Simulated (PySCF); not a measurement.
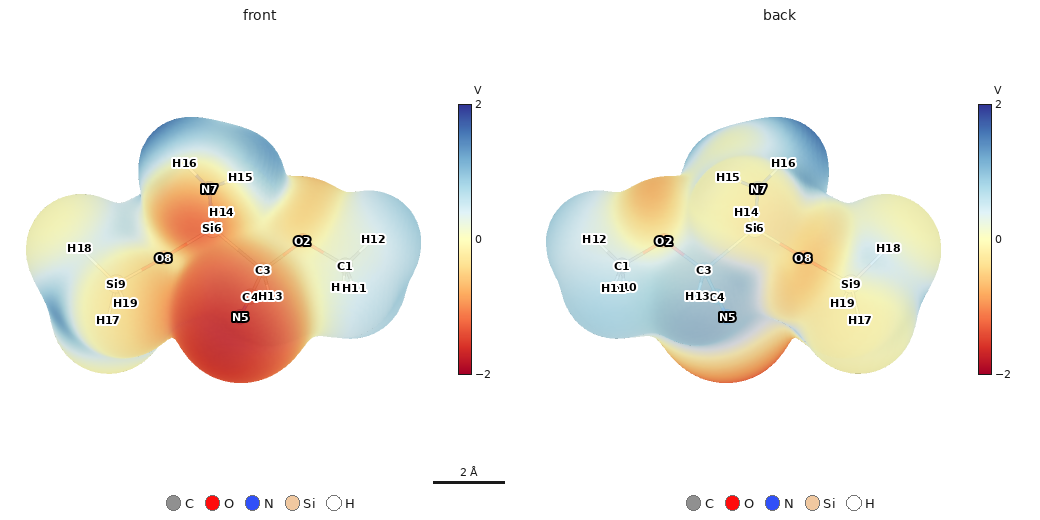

Figure 1: C3H10N2O2Si2. The electrostatic potential painted on the density surface at 0.001 e/bohr³, seen from the front and from behind; red is negative and blue positive.

Geometry: GFN2-xTB.

The calculation used PBE0/pcSseg-1, SCF density, gas phase, non-relativistic in PySCF.

| atom | x (Å) | y (Å) | z (Å) |
| --- | --- | --- | --- |
| C | 3.2271 | 0.0730 | -0.0396 |
| O | 1.9568 | 0.2713 | -0.6121 |
| C | 0.9065 | -0.3849 | 0.0832 |
| C | 0.6876 | 0.1480 | 1.3985 |
| N | 0.4989 | 0.5897 | 2.4387 |
| Si | -0.6551 | -0.1439 | -1.0171 |
| N | -0.7906 | 1.5543 | -1.1853 |
| O | -1.9481 | -0.7483 | -0.2679 |
| Si | -3.1806 | -0.7451 | 0.7974 |
| H | 3.2674 | 0.4526 | 0.9876 |
| H | 3.4959 | -0.9911 | -0.0344 |
| H | 3.9343 | 0.6226 | -0.6586 |
| H | 1.1325 | -1.4579 | 0.1911 |
| H | -0.5187 | -0.9789 | -2.2086 |
| H | 0.0511 | 2.0894 | -1.3258 |
| H | -1.5621 | 1.9545 | -1.6936 |
| H | -3.3756 | -2.1637 | 1.0888 |
| H | -4.3198 | -0.1720 | 0.0799 |
| H | -2.8170 | 0.0397 | 1.9703 |

Question: Where is the surface potential most negative and most positive?

Answer: The most negative region (about −1.7 V) lies over N5, the most positive (about +1.5 V) over H16. N5 is a likely acceptor of a hydrogen bond.

Question: How polar is the molecule by this calculation?

Answer: Its dipole moment is 2.93 D.

Timing: the PBE0/pcSseg-1 NMR shielding run behind this (19 atoms in its input) took 1.9 min (wall time) on one thread of Arm Neoverse N1, with a peak memory of 0.96 GiB. The host was shared, so the time is rough.
